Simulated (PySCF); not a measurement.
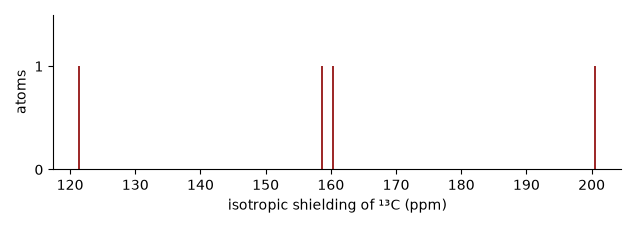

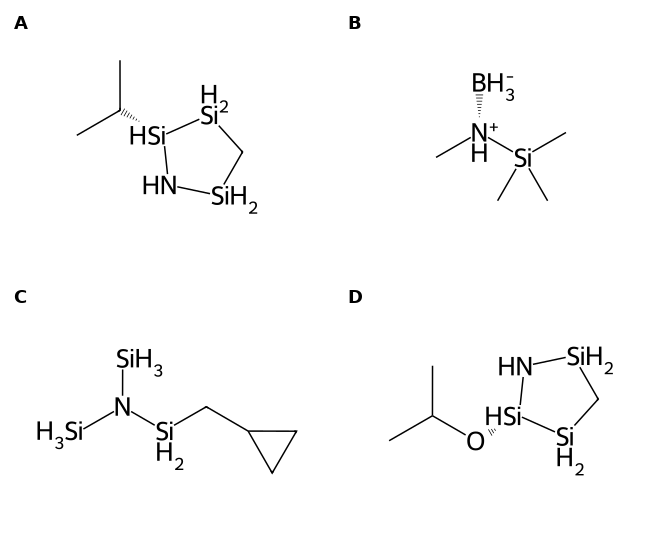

The sticks are computed shieldings of one of the molecules, for one fixed geometry (GFN2-xTB) with near-equal lines merged to their mean. Low shielding means a high chemical shift. Method: GIAO PBE0/pcSseg-1 NMR shielding, non-relativistic, gas phase (PySCF 2.14.0).

**Match the spectrum to a structure.**

D, `CC(C)O[Si@@H]1N[SiH2]C[SiH2]1`. Its 4 C atoms give lines at 121.4, 158.6, 160.4, 200.6 ppm.

The geometry is semi-empirical. Around B, Si such bond lengths and angles can be off by a tenth of an ångström or more and by several degrees, and values that hang on the shape move with them.

Cost: 4 timed runs behind this (PBE0/pcSseg-1 NMR shielding; inputs of 23 to 24 atoms) took 79 s to 2 min of wall time each, on one thread of Arm Neoverse N1. The hosts were shared with other jobs, which can slow a run.
